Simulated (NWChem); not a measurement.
## Single-point calculation, with input and output: H2O2

The run: single-point calculation of H2O2. Method and program: wB97X-D3/def2-SVP, RKS, dispersion own D3(0) (NWChem 7.3.0).

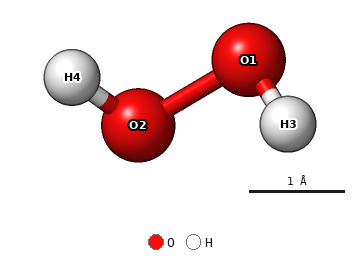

**Figure 1.** The structure (ball-and-stick view, seen at an oblique angle; atoms are numbered from 1 in the order of the input).

## The input
```
start h2o2
memory 2200 mb
geometry units angstroms noautosym nocenter noautoz
O    -2.802970    0.522810    1.303850
O    -1.944680   -0.241190    2.147560
H    -3.086470   -0.148270    0.671040
H    -1.088980    0.161010    1.954680
end
basis spherical bse
* library def2-SVP
end
dft
xc wb97x-d3
mult 1
grid fine
convergence energy 1e-08
iterations 100
mulliken
print low
end
task dft energy
```

Machine: 1 thread of Intel Xeon (Granite Rapids), 16 GiB of memory available, shared host.

Launch command:
```bash
nwchem h2o2.nw > h2o2.out
```

## What the program printed
```
Northwest Computational Chemistry Package (NWChem) 7.3.0
             --------------------------------------------------------

           Job information
           ---------------

    nwchem branch   = 7.3.0
    use scalapack   = T
    input           = h2o2.nw
    prefix          = h2o2.
    data base       = ./h2o2.db
    status          = startup
    nproc           =        1

           Memory information
           ------------------

    heap     =     72089600 doubles =      550.0 Mbytes
    stack    =     72089597 doubles =      550.0 Mbytes
    global   =    144179200 doubles =     1100.0 Mbytes (distinct from heap & stack)
    total    =    288358397 doubles =     2200.0 Mbytes
    verify   = yes
    hardfail = no

           Directory information
           ---------------------

  0 permanent = .
  0 scratch   = .

                                NWChem Input Module
                                -------------------

 Scaling coordinates for geometry "geometry" by  1.889725989
 (inverse scale =  0.529177249)

                             Geometry "geometry" -> ""
                             -------------------------

 Output coordinates in angstroms (scale by  1.889725989 to convert to a.u.)

  No.       Tag          Charge          X              Y              Z
 ---- ---------------- ---------- -------------- -------------- --------------
    1 O                    8.0000    -2.80297000     0.52281000     1.30385000
    2 O                    8.0000    -1.94468000    -0.24119000     2.14756000
    3 H                    1.0000    -3.08647000    -0.14827000     0.67104000
    4 H                    1.0000    -1.08898000     0.16101000     1.95468000

      Atomic Mass
      -----------

      O                 15.994910
      H                  1.007825

 Effective nuclear repulsion energy (a.u.)      37.2831380146

            Nuclear Dipole moment (a.u.)
            ----------------------------
        X                 Y               Z
 ---------------- ---------------- ----------------
   -79.6645170965     4.2815521723    57.1396447167

            XYZ format geometry
            -------------------
     4
 geometry
 O                    -2.80297000     0.52281000     1.30385000
 O                    -1.94468000    -0.24119000     2.14756000
 H                    -3.08647000    -0.14827000     0.67104000
 H                    -1.08898000     0.16101000     1.95468000

 ==============================================================================
                                internuclear distances
 ------------------------------------------------------------------------------
       center one      |      center two      | atomic units |  angstroms
 ------------------------------------------------------------------------------
    2 O                |   1 O                |     2.69391  |     1.42555
    3 H                |   1 O                |     1.82353  |     0.96497
    4 H                |   2 O                |     1.82355  |     0.96498
 ------------------------------------------------------------------------------
                         number of included internuclear distances:          3
 ==============================================================================

 ==============================================================================
                                 internuclear angles
 ------------------------------------------------------------------------------
        center 1       |       center 2       |       center 3       |  degrees
 ------------------------------------------------------------------------------
    2 O                |   1 O                |   3 H                |   101.09
    1 O                |   2 O                |   4 H                |   101.08
 ------------------------------------------------------------------------------
                            number of included internuclear angles:          2
 ==============================================================================

 Summary of "ao basis" -> "" (spherical)
 ------------------------------------------------------------------------------
       Tag                 Description            Shells   Functions and Types
 ---------------- ------------------------------  ------  ---------------------
 *                          def2-SVP                  on all atoms

                                 NWChem DFT Module
                                 -----------------

                      Basis "ao basis" -> "ao basis" (spherical)
                      -----
  [basis functions not shown]

 Summary of "ao basis" -> "ao basis" (spherical)
 ------------------------------------------------------------------------------
       Tag                 Description            Shells   Functions and Types
 ---------------- ------------------------------  ------  ---------------------
 O                          def2-SVP                 6       14   3s2p1d
 H                          def2-SVP                 3        5   2s1p

  int_init: cando_txs set to always be  F
  Caching 1-el integrals
   Time after variat. SCF:      0.0

     ---------------------------------------------
      Total Density - Mulliken Population Analysis
     ---------------------------------------------

    Atom       Charge   Shell Charges
 -----------   ------   -------------------------------------------------------
    1 O    8     8.32   1.99  1.11  0.67  2.78  1.75  0.01
    2 O    8     8.32   1.99  1.11  0.67  2.78  1.75  0.01
    3 H    1     0.68   0.55  0.07  0.06
    4 H    1     0.68   0.55  0.07  0.06
   Time prior to 1st pass:      0.0

           Memory utilization after 1st SCF pass:
           Heap Space remaining (MW):       37.85            37846384
          Stack Space remaining (MW):       72.09            72089236

   convergence    iter        energy       DeltaE   RMS-Dens  Diis-err    time
 ---------------- ----- ----------------- --------- --------- ---------  ------
 d= 0,ls=0.0,diis     1   -151.3532586547 -1.89D+02  9.69D-03  2.68D-01     0.4
 d= 0,ls=0.0,diis     2   -151.3789199234 -2.57D-02  1.08D-03  1.40D-02     0.7
 d= 0,ls=0.0,diis     3   -151.3799186763 -9.99D-04  4.05D-04  2.67D-04     1.0
 d= 0,ls=0.0,diis     4   -151.3799470974 -2.84D-05  1.21D-04  8.26D-05     1.4
 d= 0,ls=0.0,diis     5   -151.3799546777 -7.58D-06  3.19D-05  1.46D-06     1.7
 d= 0,ls=0.0,diis     6   -151.3799549461 -2.68D-07  1.01D-05  6.29D-08     2.0
 d= 0,ls=0.0,diis     7   -151.3799549669 -2.08D-08  4.91D-06  4.60D-09     2.3
 d= 0,ls=0.0,diis     8   -151.3799549698 -2.92D-09  9.29D-07  2.69D-10     2.7

         Total DFT energy =     -151.379954969842
      One electron energy =     -282.242697839332
           Coulomb energy =      111.410233387538
    Exchange-Corr. energy =      -17.830561979526
 Nuclear repulsion energy =       37.283138014636

    Dispersion correction =       -0.000066553158

 Numeric. integr. density =       17.999999964867

     Total iterative time =      2.6s

     ---------------------------------------------
      Total Density - Mulliken Population Analysis
     ---------------------------------------------

    Atom       Charge   Shell Charges
 -----------   ------   -------------------------------------------------------
    1 O    8     8.20   1.99  1.10  0.69  2.78  1.61  0.02
    2 O    8     8.20   1.99  1.10  0.69  2.78  1.61  0.02
    3 H    1     0.80   0.69  0.05  0.07
    4 H    1     0.80   0.69  0.05  0.07

     -------------------------------------------
      Total Density - Lowdin Population Analysis
     -------------------------------------------

    Atom       Charge   Shell Charges
 -----------   ------   -------------------------------------------------------
    1 O    8     8.07   1.97  0.92  0.64  2.64  1.85  0.03
    2 O    8     8.07   1.97  0.92  0.64  2.64  1.85  0.03
    3 H    1     0.93   0.57  0.17  0.18
    4 H    1     0.93   0.57  0.17  0.18

 Task  times  cpu:        2.7s     wall:        2.7s
 Total times  cpu:        2.7s     wall:        2.7s
```

## Key numbers

```json
{"quantity": "outcome", "value": "converged"}
{"quantity": "total energy", "value": "−151.379955 hartree"}
{"quantity": "dispersion energy", "value": "−0.000067 hartree"}
{"quantity": "wall time", "value": "3.3 s"}
{"quantity": "peak memory", "value": "0.11 GiB"}
```
